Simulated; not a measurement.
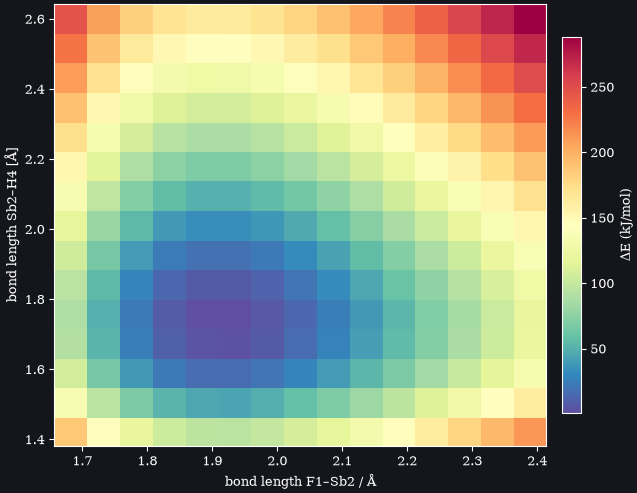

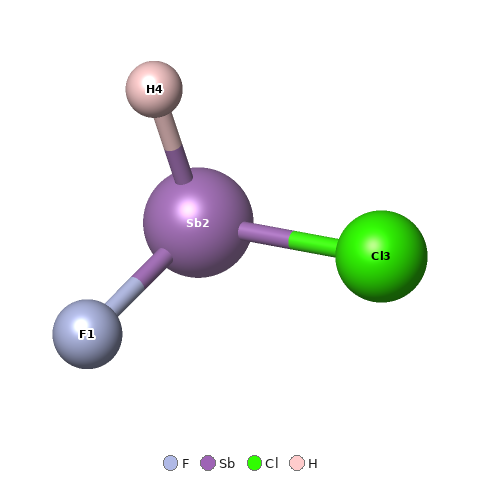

Energy landscape of ClFHSb, SMILES [F][SbH][Cl]. The first coordinate is: bond length F1–Sb2; the second: bond length Sb2–H4. Nothing is relaxed (all other coordinates rigid). Grid: 15 × 15 points. Energies: kJ/mol, counted from the relaxed molecule at the same level. The reference is spin-restricted, which grows unreliable where a bond is stretched far. Method: RKS SPW92 (LDA)/def2-TZVP.

In the figure: one coloured cell a grid point. The second picture is the structure at the lowest point.

What does the map say about the system?

Answer. The lowest grid point is at bond length F1–Sb2 = 1.935 Å, bond length Sb2–H4 = 1.760 Å, 1.0 kJ/mol from the relaxed molecule at the same level. It is the only kind of minimum in the scanned range. The highest grid point, bond length F1–Sb2 = 2.389 Å, bond length Sb2–H4 = 2.602 Å, lies 287 kJ/mol above the lowest. Round the minimum the two coordinates are nearly uncoupled.

The whole map (225 points run) took 6.4 min on 1 thread of Arm Neoverse V2 (shared host).
